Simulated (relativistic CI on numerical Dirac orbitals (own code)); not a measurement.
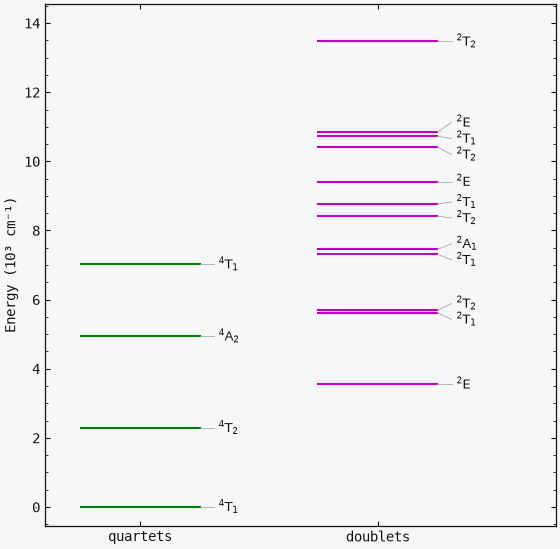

Terms of d³ with B = 340 and C = 1,270 cm⁻¹ in a field of Td symmetry with 10Dq = −2,650 cm⁻¹. Parametric ligand-field model of a d shell (Racah B and C, crystal field, no spin-orbit coupling), computed by exact diagonalisation.

**Give the ground term and the d–d bands.**

The ground term is ⁴T₁, with 1.9 electrons in the e pair. Lowest spin-allowed bands: ⁴T₂ at 2,280 cm⁻¹, ⁴A₂ at 4,930 cm⁻¹ and ⁴T₁ at 7,020 cm⁻¹. Lowest spin-forbidden terms: ²E at 3,550 cm⁻¹ and ²T₁ at 5,630 cm⁻¹.
